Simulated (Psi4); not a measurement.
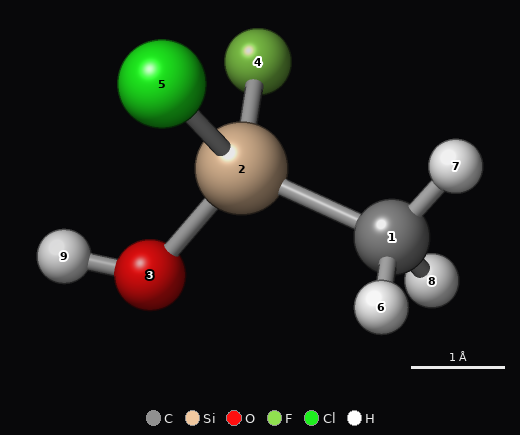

Fig. 1: The structure as given in the input (ball-and-stick view, seen at a tilt; atoms are numbered from 1 in the order of the input).

**Run report: CH$_{4}$ClFOSi, property calculation**

CH$_{4}$ClFOSi, computed with B3LYP/6-311+G**, RKS (Psi4 1.11).

The geometry comes from this level: PBE0-D4/def2-TZVP.

Input (ch4clfosi.inp)
```
memory 1600 MB

molecule molecule1 {
  0 1
  C     -1.142400    -0.178600     0.512200
  Si     0.561300     0.218400    -0.038000
  O      1.048100    -0.886600    -1.122500
  F      1.553300     0.230300     1.206200
  Cl     0.689400     2.097500    -0.845100
  H     -1.833600    -0.141900    -0.331500
  H     -1.476300     0.534700     1.267700
  H     -1.171800    -1.182300     0.942400
  H      1.860700    -0.738000    -1.608600
  symmetry c1
}

set basis 6-311+G**
set puream true
set scf_type pk
set dft_radial_points 75
set dft_spherical_points 302

e, wfn = energy("b3lyp", return_wfn=True)
oeprop(wfn, "DIPOLE", "QUADRUPOLE", "MULLIKEN_CHARGES", "LOWDIN_CHARGES", title="B3LYP")
print_variables()
```

Run on 1 thread of AMD EPYC (Zen 3), 24 GiB of memory available, shared host.

Launch command:
```bash
psi4 -i ch4clfosi.inp -o ch4clfosi.out -n 1
```

Output
```
Psi4 1.11 release

   => Loading Basis Set <=

    Name: 6-311+G**
    Role: ORBITAL
    Keyword: BASIS

         ---------------------------------------------------------
                                   SCF
                              RKS Reference
                        1 Threads,   1525 MiB Core
         ---------------------------------------------------------

  ==> Geometry <==

    Molecular point group: c1
    Full point group: C1

    Geometry (in Angstrom), charge = 0, multiplicity = 1:

       Center              X                  Y                   Z               Mass
    ------------   -----------------  -----------------  -----------------  -----------------
         C           -1.754270783082    -0.757425020602     0.680973700026    12.000000000000
         SI          -0.050570783082    -0.360425020602     0.130773700026    27.976926534650
         O            0.436229216918    -1.465425020602    -0.953726299974    15.994914619570
         F            0.941429216918    -0.348525020602     1.374973700026    18.998403162730
         CL           0.077529216918     1.518674979398    -0.676326299974    34.968852682000
         H           -2.445470783082    -0.720725020602    -0.162726299974     1.007825032230
         H           -2.088170783082    -0.044125020602     1.436473700026     1.007825032230
         H           -1.783670783082    -1.761125020602     1.111173700026     1.007825032230
         H            1.248829216918    -1.316825020602    -1.439826299974     1.007825032230

  Running in c1 symmetry.

  Rotational constants: A =      0.12403  B =      0.07955  C =      0.07694 [cm^-1]
  Rotational constants: A =   3718.19502  B =   2384.84104  C =   2306.69247 [MHz]
  Nuclear repulsion =  314.042008039102086

  Charge       = 0
  Multiplicity = 1
  Electrons    = 58
  Nalpha       = 29
  Nbeta        = 29

  ==> Algorithm <==

  SCF Algorithm Type is PK.
  DIIS enabled.
  MOM disabled.
  Fractional occupation disabled.
  Guess Type is SAD.
  Energy threshold   = 1.00e-06
  Density threshold  = 1.00e-06
  Integral threshold = 1.00e-12

  ==> Primary Basis <==

  Basis Set: 6-311+G**
    Blend: 6-311+G**
    Number of shells: 74
    Number of basis functions: 150
    Number of Cartesian functions: 155
    Spherical Harmonics?: true
    Max angular momentum: 2

  ==> DFT Potential <==

   => LibXC <=

    Version 7.1.2

   => Composite Functional: B3LYP <=

    B3LYP Hyb-GGA Exchange-Correlation Functional

    Deriv               =              1
    GGA                 =           TRUE
    Meta                =          FALSE

    Exchange Hybrid     =           TRUE
    MP2 Hybrid          =          FALSE

   => Exchange Functionals <=

    0.0800   Slater exchange
    0.7200         Becke 88

   => Exact (HF) Exchange <=

    0.2000               HF

   => Correlation Functionals <=

    0.1900   Vosko, Wilk & Nusair (VWN5_RPA)
    0.8100   Lee, Yang & Parr

   => LibXC Density Thresholds  <==

    XC_HYB_GGA_XC_B3LYP:  1.00E-15

   => Molecular Quadrature <=

    Radial Scheme          =       TREUTLER
    Pruning Scheme         =           NONE
    Nuclear Scheme         =       TREUTLER

    Blocking Scheme        =         OCTREE
    BS radius alpha        =              1
    Pruning alpha          =              1
    Radial Points          =             75
    Spherical Points       =            302
    Total Points           =         195012
    Total Blocks           =           1504
    Max Points             =            256
    Max Functions          =            144
    Weights Tolerance      =       1.00E-15

  ==> Integral Setup <==

  Using integral reordering PK algorithm.
  Sizing the integral batches needed.
  Building batch lookup table.
   Calculation information:
      Number of atoms:                   9
      Number of AO shells:              74
      Number of primitives:            132
      Number of atomic orbitals:       155
      Number of basis functions:       150

      Integral cutoff                 1.00e-12
      Number of threads:                 1

	Batch   1 pq = [       0,   11325] index = [             0,64133475] size =     64133475
  Task number: 3
  Buffer size: 30375000
  Buffer per thread: 2
  We computed 3329391 shell quartets total.
  Whereas there are 3851700 unique shell quartets.

  ==> DiskJK: Disk-Based J/K Matrices <==

    J tasked:                  Yes
    K tasked:                  Yes
    wK tasked:                  No
    Memory [MiB]:             1029
    Schwarz Cutoff:          1E-12

  Cached 16.7% of DFT collocation blocks in 0.100 [GiB].

  Minimum eigenvalue in the overlap matrix is 5.4530384505E-04.
  Reciprocal condition number of the overlap matrix is 6.1698136748E-05.
    Using symmetric orthogonalization.

  ==> Pre-Iterations <==

  SCF Guess: Superposition of Atomic Densities via on-the-fly atomic UHF (no occupation information).

   -------------------------
    Irrep   Nso     Nmo
   -------------------------
     A        150     150
   -------------------------
    Total     150     150
   -------------------------

  ==> Iterations <==

                        Total Energy        Delta E     RMS |[F,P]|

   @RKS iter SAD:  -965.02696474266929   -9.65027e+02   0.00000e+00
   @RKS iter   1:  -965.08256313050106   -5.55984e-02   7.58588e-03 ADIIS/DIIS
   @RKS iter   2:  -964.55434117881612    5.28222e-01   1.03308e-02 ADIIS/DIIS
   @RKS iter   3:  -965.55492467791532   -1.00058e+00   1.71491e-03 ADIIS/DIIS
   @RKS iter   4:  -965.57682901868111   -2.19043e-02   5.96830e-04 ADIIS/DIIS
   @RKS iter   5:  -965.57995257557036   -3.12356e-03   1.37148e-04 ADIIS/DIIS
   @RKS iter   6:  -965.58007123150662   -1.18656e-04   5.31269e-05 DIIS
   @RKS iter   7:  -965.58009079043052   -1.95589e-05   1.13826e-05 DIIS
   @RKS iter   8:  -965.58009171152480   -9.21094e-07   3.32168e-06 DIIS
   @RKS iter   9:  -965.58009180835916   -9.68344e-08   6.14215e-07 DIIS
  Energy and wave function converged.

  ==> Post-Iterations <==

   Electrons on quadrature grid:
      Ntotal   =   57.9999805327 ; deviation = -1.947e-05

    Orbital Energies [Eh]
    ---------------------

    Doubly Occupied:

       1A   -101.551903     2A    -66.189556     3A    -24.681262
       4A    -19.153096     5A    -10.176101     6A     -9.468010
       7A     -7.229807     8A     -7.224068     9A     -7.223866
      10A     -5.356349    11A     -3.716512    12A     -3.715820
      13A     -3.712361    14A     -1.208565    15A     -1.042490
      16A     -0.841825    17A     -0.728743    18A     -0.590551
      19A     -0.531336    20A     -0.476211    21A     -0.467779
      22A     -0.442717    23A     -0.428224    24A     -0.425674
      25A     -0.396897    26A     -0.372895    27A     -0.364019
      28A     -0.337357    29A     -0.334683

    Virtual:

      30A     -0.020126    31A      0.007622    32A      0.027022
      33A      0.033119    34A      0.045455    35A      0.053145
      36A      0.061819    37A      0.071820    38A      0.078906
      39A      0.089605    40A      0.096765    41A      0.100865
      42A      0.105846    43A      0.110532    44A      0.130355
      45A      0.133261    46A      0.136050    47A      0.159561
      48A      0.177254    49A      0.213793    50A      0.222981
      51A      0.249200    52A      0.259070    53A      0.277972
      54A      0.286739    55A      0.300495    56A      0.305318
      57A      0.318697    58A      0.334900    59A      0.348844
      60A      0.399492    61A      0.416345    62A      0.419436
      63A      0.444915    64A      0.472609    65A      0.487989
      66A      0.492344    67A      0.522872    68A      0.590281
      69A      0.606360    70A      0.616105    71A      0.627367
      72A      0.650142    73A      0.708407    74A      0.711364
      75A      0.815734    76A      0.872835    77A      0.874793
      78A      0.883778    79A      0.889963    80A      0.934045
      81A      0.949523    82A      0.962422    83A      1.029386
      84A      1.069526    85A      1.103147    86A      1.122392
      87A      1.169938    88A      1.238597    89A      1.283208
      90A      1.304840    91A      1.351699    92A      1.367952
      93A      1.406098    94A      1.419140    95A      1.432817
      96A      1.470025    97A      1.500394    98A      1.556819
      99A      1.559819   100A      1.674514   101A      1.703017
     102A      1.727384   103A      1.752380   104A      1.989318
     105A      2.014006   106A      2.036032   107A      2.176851
     108A      2.181404   109A      2.275373   110A      2.285813
     111A      2.394956   112A      2.431506   113A      2.482137
     114A      2.504159   115A      2.514496   116A      2.534871
     117A      2.563191   118A      2.820871   119A      2.880834
     120A      3.026338   121A      3.079321   122A      3.191432
     123A      3.348391   124A      3.722205   125A      3.729001
     126A      3.774029   127A      3.775113   128A      3.802186
     129A      3.838728   130A      3.854431   131A      4.163414
     132A      4.963859   133A      5.007181   134A      5.473111
     135A      5.742467   136A      6.332773   137A      6.335522
     138A      6.373169   139A      9.714630   140A     11.346046
     141A     11.437565   142A     11.453738   143A     23.917455
     144A     25.885725   145A     25.915334   146A     26.271789
     147A     49.861579   148A     66.788961   149A    141.145048
     150A    215.710478

    Final Occupation by Irrep:
              A
    DOCC [    29 ]
    NA   [    29 ]
    NB   [    29 ]

  @RKS Final Energy:  -965.58009180835916

   => Energetics <=

    Nuclear Repulsion Energy =            314.0420080391020861
    One-Electron Energy =               -1959.0911823660803748
    Two-Electron Energy =                 740.2614484275993618
    DFT Exchange-Correlation Energy =     -60.7923659089802086
    Empirical Dispersion Energy =           0.0000000000000000
    VV10 Nonlocal Energy =                  0.0000000000000000
    Total Energy =                       -965.5800918083591569

Computation Completed

Properties will be evaluated at   0.000000,   0.000000,   0.000000 [a0]

Properties computed using the SCF density matrix

 Multipole Moments:

 ------------------------------------------------------------------------------------
     Multipole            Electronic (a.u.)      Nuclear  (a.u.)        Total (a.u.)
 ------------------------------------------------------------------------------------

 L = 1.  Multiply by 2.5417464519 to convert [e a0] to [Debye]
 Dipole X            :          5.4459633           -5.7096288           -0.2636654
 Dipole Y            :          4.3706984           -4.6788697           -0.3081712
 Dipole Z            :         -0.4427733            0.2063101           -0.2364632
 Magnitude           :                                                    0.4694718

 ------------------------------------------------------------------------------------

	total time  =         27 seconds =       0.45 minutes

Properties will be evaluated at   0.000000,   0.000000,   0.000000 [a0]

Properties computed using the B3LYP density matrix

 Multipole Moments:

 ------------------------------------------------------------------------------------
     Multipole            Electronic (a.u.)      Nuclear  (a.u.)        Total (a.u.)
 ------------------------------------------------------------------------------------

 L = 1.  Multiply by 2.5417464519 to convert [e a0] to [Debye]
 Dipole X            :          5.4459633           -5.7096288           -0.2636654
 Dipole Y            :          4.3706984           -4.6788697           -0.3081712
 Dipole Z            :         -0.4427733            0.2063101           -0.2364632
 Magnitude           :                                                    0.4694718

 L = 2.  Multiply by 1.3450342976 to convert [e a0^2] to [Debye ang]
 Quadrupole XX       :       -183.8891049          154.2114045          -29.6777004
 Quadrupole XY       :        -20.1175762           19.6890430           -0.4285332
 Quadrupole XZ       :         18.6293338          -22.1826110           -3.5532771
 Quadrupole YY       :       -277.5553367          243.1865426          -34.3687942
 Quadrupole YZ       :         51.6059056          -51.2613979            0.3445077
 Quadrupole ZZ       :       -177.1154883          144.5829068          -32.5325815
 Traceless XX        :         28.9642051          -26.4488801            2.5153250
 Traceless YY        :        -64.7020268           62.5262580           -2.1757688
 Traceless ZZ        :         35.7378217          -36.0773778           -0.3395562

 ------------------------------------------------------------------------------------
  Mulliken Charges: (a.u.)
   Center  Symbol    Alpha    Beta     Spin     Total
       1     C     3.38245  3.38245  0.00000 -0.76491
       2    SI     6.51717  6.51717  0.00000  0.96566
       3     O     4.26827  4.26827  0.00000 -0.53655
       4     F     4.64304  4.64304  0.00000 -0.28608
       5    CL     8.61300  8.61300  0.00000 -0.22600
       6     H     0.40809  0.40809  0.00000  0.18383
       7     H     0.41028  0.41028  0.00000  0.17944
       8     H     0.40838  0.40838  0.00000  0.18323
       9     H     0.34931  0.34931  0.00000  0.30137

   Total alpha = 29.00000, Total beta = 29.00000, Total charge =  0.00000

  Lowdin Charges: (a.u.)
   Center  Symbol    Alpha    Beta     Spin     Total
       1     C     3.16305  3.16305  0.00000 -0.32610
       2    SI     6.57868  6.57868  0.00000  0.84264
       3     O     4.18936  4.18936  0.00000 -0.37871
       4     F     4.69328  4.69328  0.00000 -0.38656
       5    CL     8.54474  8.54474  0.00000 -0.08949
       6     H     0.46313  0.46313  0.00000  0.07375
       7     H     0.46394  0.46394  0.00000  0.07212
       8     H     0.46263  0.46263  0.00000  0.07474
       9     H     0.44119  0.44119  0.00000  0.11761

  Total alpha = 29.00000, Total beta = 29.00000, Total charge =  0.00000

  Variable Map:
  ----------------------------------------------------------------------------
  "CURRENT ENERGY"              =>    -965.580091808359
  "CURRENT REFERENCE ENERGY"    =>    -965.580091808359
  "DD SOLVATION ENERGY"         =>       0.000000000000
  "DFT FUNCTIONAL TOTAL ENERGY" =>    -965.580091808359
  "DFT TOTAL ENERGY"            =>    -965.580091808359
  "DFT VV10 ENERGY"             =>       0.000000000000
  "DFT XC ENERGY"               =>     -60.792365908980
  "GRID ELECTRONS ALPHA"        =>      28.999990266345
  "GRID ELECTRONS BETA"         =>      28.999990266345
  "GRID ELECTRONS TOTAL"        =>      57.999980532690
  "NUCLEAR REPULSION ENERGY"    =>     314.042008039102
  "ONE-ELECTRON ENERGY"         =>   -1959.091182366080
  "PCM POLARIZATION ENERGY"     =>       0.000000000000
  "PE ENERGY"                   =>       0.000000000000
  "SCF ITERATION ENERGY"        =>    -965.580091808359
  "SCF ITERATIONS"              =>       9.000000000000
  "SCF TOTAL ENERGY"            =>    -965.580091808359
  "TWO-ELECTRON ENERGY"         =>     740.261448427599
  "XC GRID RADIAL POINTS"       =>      75.000000000000
  "XC GRID SPHERICAL POINTS"    =>     302.000000000000
  "XC GRID TOTAL POINTS"        =>  195012.000000000000

  Array Variable Map:
  ----------------------------------------------------------------------------
  "B3LYP DIPOLE"                =>      -0.263665417576 ... -0.236463203052 1 by 3
  "B3LYP QUADRUPOLE"            =>     -29.677700397397 ... -32.532581535941 1 by 6
  "CURRENT DIPOLE"              =>      -0.263665417576 ... -0.236463203052 1 by 3
  "SCF DIPOLE"                  =>      -0.263665417576 ... -0.236463203052 1 by 3
  "SCF TOTAL ENERGIES"          =>    -965.026964742669 ... -965.580091808359 1 by 10

    Psi4 run time: 0:00:27.12
```

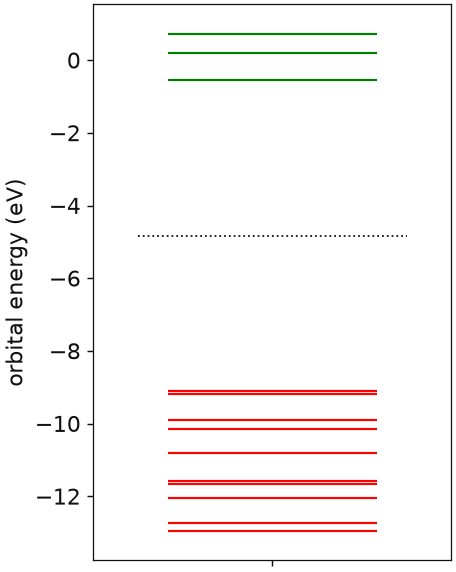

Fig. 2: Orbital energies near the frontier; the dotted line parts filled from empty levels, and levels within 0.02 eV of each other stand side by side. Highest filled −9.11 eV, lowest empty −0.55 eV, 8.56 eV apart.

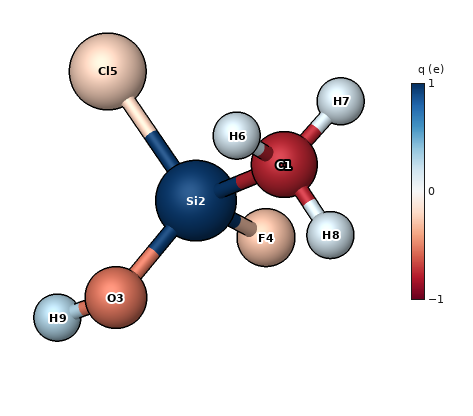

Fig. 3: Mulliken charges, as the colour of each atom (ball-and-stick view, seen at a tilt; atoms are numbered from 1 in the order of the input; Mulliken charges depend strongly on the basis). By element: C −0.76, Si +0.97, O −0.54, F −0.29, Cl −0.23 and H +0.18 to +0.30 e.

Results in brief

| quantity | value |
| --- | --- |
| outcome | converged |
| total energy | −965.580092 hartree |
| basis functions | 150 |
| HOMO | −9.11 eV |
| LUMO | −0.55 eV |
| dipole moment | 1.19 D |
| wall time | 29 s |
| peak memory | 1.2 GiB |
